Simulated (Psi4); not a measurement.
**Excited-state calculation, with input and output: CHNO**

CHNO, computed with CIS/cc-pVDZ-F12, RHF (Psi4 1.11).

The geometry comes from this level: PBE0-D4/def2-TZVP.

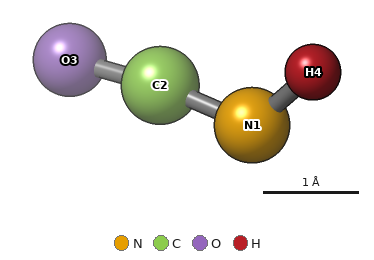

Fig. 1: The structure (ball-and-stick view, seen at a tilt; atoms are numbered from 1 in the order of the input).

The input (input.in)
```
memory 1600 mb

molecule system {
  N      0.505000    -0.390800    -0.422600
  C     -0.462300     0.160800     0.046400
  O     -1.461800     0.645200     0.383400
  H      1.419000    -0.415200    -0.007200
  units angstrom
  symmetry c1
  no_reorient
  no_com
}

set basis cc-pVDZ-F12
set reference rhf
set tdscf_states 8
set tdscf_tda true

energy("td-scf")
```

Command:
```bash
psi4 input.in input.out -n 1
```

What the program printed
```
Psi4 1.11 release

   => Loading Basis Set <=

    Name: CC-PVDZ-F12
    Role: ORBITAL
    Keyword: BASIS

         ---------------------------------------------------------
                                   SCF
                              RHF Reference
                        1 Threads,   1525 MiB Core
         ---------------------------------------------------------

  ==> Geometry <==

    Molecular point group: c1
    Full point group: C1

    Geometry (in Angstrom), charge = 0, multiplicity = 1:

       Center              X                  Y                   Z               Mass
    ------------   -----------------  -----------------  -----------------  -----------------
         N            0.505000000000    -0.390800000000    -0.422600000000    14.003074004430
         C           -0.462300000000     0.160800000000     0.046400000000    12.000000000000
         O           -1.461800000000     0.645200000000     0.383400000000    15.994914619570
         H            1.419000000000    -0.415200000000    -0.007200000000     1.007825032230

  Running in c1 symmetry.

  Rotational constants: A =     11.43004  B =      0.30635  C =      0.29835 [cm^-1]
  Rotational constants: A = 342664.03219  B =   9184.02213  C =   8944.29860 [MHz]
  Nuclear repulsion =   59.480594069378874

  Charge       = 0
  Multiplicity = 1
  Electrons    = 22
  Nalpha       = 11
  Nbeta        = 11

  ==> Algorithm <==

  SCF Algorithm Type is DF.
  DIIS enabled.
  MOM disabled.
  Fractional occupation disabled.
  Guess Type is SAD.
  Energy threshold   = 1.00e-06
  Density threshold  = 1.00e-06
  Integral threshold = 1.00e-12

  ==> Primary Basis <==

  Basis Set: CC-PVDZ-F12
    Blend: CC-PVDZ-F12
    Number of shells: 41
    Number of basis functions: 99
    Number of Cartesian functions: 105
    Spherical Harmonics?: true
    Max angular momentum: 2

   => Loading Basis Set <=

    Name: (CC-PVDZ-F12 AUX)
    Role: JKFIT
    Keyword: DF_BASIS_SCF

  ==> Integral Setup <==

  DFHelper Memory: AOs need 0.020 GiB; user supplied 1.118 GiB.
  SCF_SUBTYPE=INCORE selected. In-core MEM_DF algorithm will be used.
  Using in-core AOs.

  ==> MemDFJK: Density-Fitted J/K Matrices <==

    J tasked:                   Yes
    K tasked:                   Yes
    wK tasked:                   No
    Memory [MiB]:              1144
    Algorithm:                 Core
    Schwarz Cutoff:           1E-12
    Mask sparsity (%):       0.6122
    Fitting Condition:        1E-10

   => Auxiliary Basis Set <=

  Basis Set: (CC-PVDZ-F12 AUX)
    Blend: DEF2-UNIVERSAL-JKFIT
    Number of shells: 81
    Number of basis functions: 247
    Number of Cartesian functions: 295
    Spherical Harmonics?: true
    Max angular momentum: 4

  Minimum eigenvalue in the overlap matrix is 4.3501422426E-04.
  Reciprocal condition number of the overlap matrix is 6.1707707681E-05.
    Using symmetric orthogonalization.

  ==> Pre-Iterations <==

  SCF Guess: Superposition of Atomic Densities via on-the-fly atomic UHF (no occupation information).

   -------------------------
    Irrep   Nso     Nmo
   -------------------------
     A         99      99
   -------------------------
    Total      99      99
   -------------------------

  ==> Iterations <==

                           Total Energy        Delta E     RMS |[F,P]|

   @DF-RHF iter SAD:  -166.97074107266559   -1.66971e+02   0.00000e+00
   @DF-RHF iter   1:  -167.74019834121432   -7.69457e-01   4.88902e-03 ADIIS/DIIS
   @DF-RHF iter   2:  -167.79333517360010   -5.31368e-02   3.08661e-03 ADIIS/DIIS
   @DF-RHF iter   3:  -167.82438494756201   -3.10498e-02   3.54696e-04 ADIIS/DIIS
   @DF-RHF iter   4:  -167.82505921241028   -6.74265e-04   1.25679e-04 ADIIS/DIIS
   @DF-RHF iter   5:  -167.82519159224765   -1.32380e-04   5.97054e-05 DIIS
   @DF-RHF iter   6:  -167.82522433987788   -3.27476e-05   2.56716e-05 DIIS
   @DF-RHF iter   7:  -167.82523779416917   -1.34543e-05   9.59270e-06 DIIS
   @DF-RHF iter   8:  -167.82524006154986   -2.26738e-06   3.25580e-06 DIIS
   @DF-RHF iter   9:  -167.82524031633750   -2.54788e-07   6.09462e-07 DIIS
  Energy and wave function converged.

  ==> Post-Iterations <==

    Orbital Energies [Eh]
    ---------------------

    Doubly Occupied:

       1A    -20.625309     2A    -15.594264     3A    -11.415760
       4A     -1.483199     5A     -1.268495     6A     -0.817834
       7A     -0.735954     8A     -0.660402     9A     -0.650083
      10A     -0.487691    11A     -0.454633

    Virtual:

      12A      0.047965    13A      0.075810    14A      0.078781
      15A      0.079952    16A      0.137291    17A      0.151984
      18A      0.162043    19A      0.174023    20A      0.221368
      21A      0.225111    22A      0.241244    23A      0.257672
      24A      0.266108    25A      0.290467    26A      0.310482
      27A      0.465377    28A      0.532003    29A      0.558906
      30A      0.574340    31A      0.638385    32A      0.640062
      33A      0.702660    34A      0.745738    35A      0.759472
      36A      0.781727    37A      0.826349    38A      0.837848
      39A      0.853802    40A      0.975072    41A      0.999824
      42A      1.007810    43A      1.120083    44A      1.154329
      45A      1.233066    46A      1.308136    47A      1.323684
      48A      1.362555    49A      1.500620    50A      1.582619
      51A      1.610549    52A      1.765606    53A      1.865977
      54A      1.914581    55A      2.062666    56A      2.105751
      57A      2.149018    58A      2.216429    59A      2.259768
      60A      2.265947    61A      2.611472    62A      2.785115
      63A      2.897993    64A      2.924915    65A      2.973631
      66A      3.047891    67A      3.053632    68A      3.105205
      69A      3.274881    70A      3.421748    71A      3.431602
      72A      3.598912    73A      3.620375    74A      4.099463
      75A      4.148069    76A      4.207341    77A      4.308602
      78A      4.394818    79A      4.429075    80A      4.621217
      81A      4.623608    82A      4.693928    83A      4.828593
      84A      5.023645    85A      5.069260    86A      5.183561
      87A      5.599707    88A      8.724796    89A      9.160090
      90A      9.168633    91A      9.621738    92A     10.954274
      93A     13.146327    94A     13.252309    95A     13.499050
      96A     14.239880    97A     16.765118    98A     16.784950
      99A     17.620879

    Final Occupation by Irrep:
              A
    DOCC [    11 ]
    NA   [    11 ]
    NB   [    11 ]

  @DF-RHF Final Energy:  -167.82524031633750

   => Energetics <=

    Nuclear Repulsion Energy =             59.4805940693788742
    One-Electron Energy =                -346.2244305064001537
    Two-Electron Energy =                 118.9185961206837732
    Total Energy =                       -167.8252403163374993

Computation Completed

Properties will be evaluated at   0.000000,   0.000000,   0.000000 [a0]

Properties computed using the SCF density matrix

 Multipole Moments:

 ------------------------------------------------------------------------------------
     Multipole            Electronic (a.u.)      Nuclear  (a.u.)        Total (a.u.)
 ------------------------------------------------------------------------------------

 L = 1.  Multiply by 2.5417464519 to convert [e a0] to [Debye]
 Dipole X            :         18.8346763          -17.9792323            0.8554440
 Dipole Y            :         -5.7074549            5.6230691           -0.0843858
 Dipole Z            :         -0.4362071            0.7184739            0.2822667
 Magnitude           :                                                    0.9047540

 ------------------------------------------------------------------------------------

	total time  =          1 seconds =       0.02 minutes

******************************************************************************************
**********                               WARNING                                **********
**********       The names of excited state variables changed between 1.5       **********
**********     and 1.6. For a quick solution, remove the symmetry specifier     **********
**********   from the variable name. For full details, see 'Notes on Psivars'   **********
**********                        in the documentation.                         **********
******************************************************************************************

         ---------------------------------------------------------
                         TDSCF excitation energies
         ---------------------------------------------------------

  ==> Options <==

     Residual threshold  : 1.0000e-04
     Initial guess       : denominators
     Reference           : RHF
     Solver type         : TDA (Davidson)

  ==> Requested Excitations <==

      8 singlet states with A symmetry

  ==> Seeking the lowest 8 singlet states with A symmetry

                         Generalized Davidson Solver

  ==> Options <==

    Max number of iterations        = 60
    Eigenvector tolerance           = 1.0000e-04
    Max number of expansion vectors = 1600

  => Iterations <=
                           Max[D[value]]     Max[|R|]   # vectors
  DavidsonSolver iter   1:   4.02627e-01  1.10344e-01     32
  DavidsonSolver iter   2:   2.58982e-02  5.42490e-02     40
  DavidsonSolver iter   3:   1.05867e-02  2.09389e-02     48
  DavidsonSolver iter   4:   2.40823e-04  4.79646e-03     56
  DavidsonSolver iter   5:   4.88224e-05  3.29869e-03     64
  DavidsonSolver iter   6:   6.56136e-06  8.40375e-04     72
  DavidsonSolver iter   7:   3.36673e-07  2.07633e-04     79
  DavidsonSolver iter   8:   1.82452e-08  6.21670e-05     82      Converged

******************************************************************************************
**********                               WARNING                                **********
**********  Length-gauge rotatory strengths are **NOT** gauge-origin invariant  **********
******************************************************************************************

                                    Excitation Energy         Total Energy        Oscillator Strength             Rotatory Strength
     #   Sym: GS->ES (Trans)        au              eV              au          au (length)    au (velocity)    au (length)    au (velocity)
    ---- -------------------- --------------- --------------- --------------- --------------- --------------- --------------- ---------------
     1        A->A (1 A)       0.26207         7.13128        -167.56317       0.0029          0.0003          0.0000          0.0000
     2        A->A (1 A)       0.30204         8.21899        -167.52320       0.0212          0.0185         -0.0000          0.0000
     3        A->A (1 A)       0.31103         8.46357        -167.51421       0.0056          0.0003         -0.0000         -0.0000
     4        A->A (1 A)       0.33656         9.15824        -167.48868       0.0215          0.0192         -0.0000          0.0000
     5        A->A (1 A)       0.35213         9.58205        -167.47311       0.0060          0.0001          0.0000         -0.0000
     6        A->A (1 A)       0.36476         9.92566        -167.46048       0.0072          0.0093          0.0000         -0.0000
     7        A->A (1 A)       0.37474         10.19732       -167.45050       0.0550          0.0312         -0.0000         -0.0000
     8        A->A (1 A)       0.37640         10.24243       -167.44884       0.0179          0.0154          0.0000          0.0000

Contributing excitations
Only contributions with abs(coeff) > 1.00e-01 will be printed:

Excited State    1 (1 A):   0.26207 au   173.86 nm f = 0.0029
  Sums of squares: Xssq =  1.000000e+00
     11a  ->  12a    -0.120671 ( 1.456%)
     11a  ->  13a    -0.143884 ( 2.070%)
     11a  ->  16a     0.536791 (28.814%)
     11a  ->  17a    -0.364631 (13.296%)
     11a  ->  19a     0.680096 (46.253%)
     11a  ->  22a    -0.102356 ( 1.048%)
     11a  ->  26a     0.188245 ( 3.544%)

Excited State    2 (1 A):   0.30204 au   150.85 nm f = 0.0212
  Sums of squares: Xssq =  1.000000e+00
     11a  ->  12a     0.890314 (79.266%)
     11a  ->  17a    -0.223085 ( 4.977%)
     11a  ->  21a    -0.209010 ( 4.368%)
     11a  ->  22a     0.211497 ( 4.473%)
     11a  ->  23a     0.138324 ( 1.913%)

Excited State    3 (1 A):   0.31103 au   146.49 nm f = 0.0056
  Sums of squares: Xssq =  1.000000e+00
     10a  ->  12a    -0.111818 ( 1.250%)
     10a  ->  13a    -0.121067 ( 1.466%)
     10a  ->  16a     0.412870 (17.046%)
     10a  ->  17a    -0.268768 ( 7.224%)
     10a  ->  19a     0.517055 (26.735%)
     10a  ->  26a     0.124896 ( 1.560%)
     11a  ->  18a    -0.287231 ( 8.250%)
     11a  ->  20a     0.483153 (23.344%)
     11a  ->  24a     0.305703 ( 9.345%)

Excited State    4 (1 A):   0.33656 au   135.38 nm f = 0.0215
  Sums of squares: Xssq =  1.000000e+00
     10a  ->  12a     0.890464 (79.293%)
     10a  ->  14a     0.125394 ( 1.572%)
     10a  ->  17a    -0.173560 ( 3.012%)
     10a  ->  21a    -0.202595 ( 4.104%)
     10a  ->  22a     0.212703 ( 4.524%)
     10a  ->  23a     0.159279 ( 2.537%)

Excited State    5 (1 A):   0.35213 au   129.39 nm f = 0.0060
  Sums of squares: Xssq =  1.000000e+00
     10a  ->  18a    -0.418064 (17.478%)
     10a  ->  20a     0.747302 (55.846%)
     10a  ->  24a     0.477553 (22.806%)
     10a  ->  29a    -0.103643 ( 1.074%)

Excited State    6 (1 A):   0.36476 au   124.91 nm f = 0.0072
  Sums of squares: Xssq =  1.000000e+00
     11a  ->  12a    -0.139657 ( 1.950%)
     11a  ->  13a     0.417143 (17.401%)
     11a  ->  14a     0.757627 (57.400%)
     11a  ->  16a    -0.250460 ( 6.273%)
     11a  ->  17a    -0.111424 ( 1.242%)
     11a  ->  19a     0.199695 ( 3.988%)
     11a  ->  25a    -0.202070 ( 4.083%)
     11a  ->  26a     0.173478 ( 3.009%)

Excited State    7 (1 A):   0.37474 au   121.59 nm f = 0.0550
  Sums of squares: Xssq =  1.000000e+00
     11a  ->  15a     0.940402 (88.436%)
     11a  ->  18a    -0.233900 ( 5.471%)
     11a  ->  20a     0.112504 ( 1.266%)
     11a  ->  24a    -0.137019 ( 1.877%)

Excited State    8 (1 A):   0.37640 au   121.05 nm f = 0.0179
  Sums of squares: Xssq =  1.000000e+00
     11a  ->  13a     0.798756 (63.801%)
     11a  ->  14a    -0.492610 (24.266%)
     11a  ->  17a    -0.219986 ( 4.839%)
     11a  ->  23a    -0.163902 ( 2.686%)
     11a  ->  25a    -0.114263 ( 1.306%)

******************************************************************************************
**********                               WARNING                                **********
**********       The names of excited state variables changed between 1.5       **********
**********     and 1.6. For a quick solution, remove the symmetry specifier     **********
**********   from the variable name. For full details, see 'Notes on Psivars'   **********
**********                        in the documentation.                         **********
******************************************************************************************

    Psi4 run time: 0:00:02.04
```

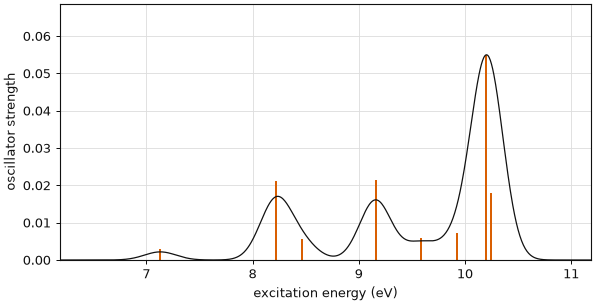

Fig. 2: Computed excitations as sticks (degenerate states added up, dark ones marked on the axis), with a Gaussian envelope of 0.35 eV full width at half maximum, scaled to the tallest. Of the 8 states the lowest lies at 7.13 eV (f = 0.003); the strongest line is at 10.20 eV, or 122 nm (f = 0.055).

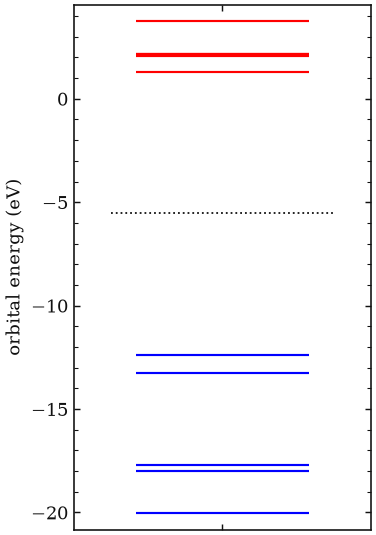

Fig. 3: Orbital energies near the frontier (SCF reference); the dotted line parts filled from empty levels, and levels within 0.02 eV of each other stand side by side. Highest filled −12.37 eV, lowest empty 1.31 eV, 13.68 eV apart.

Summary

```csv
quantity,value
outcome,converged
total energy,−167.825240 hartree
basis functions,99
HOMO of the SCF reference,−12.37 eV
LUMO of the SCF reference,1.31 eV
lowest excitation,7.13 eV
hardware,"1 thread of AMD EPYC (Zen 5), 16 GiB of memory available, shared host"
wall time,3.3 s
peak memory,0.23 GiB
```
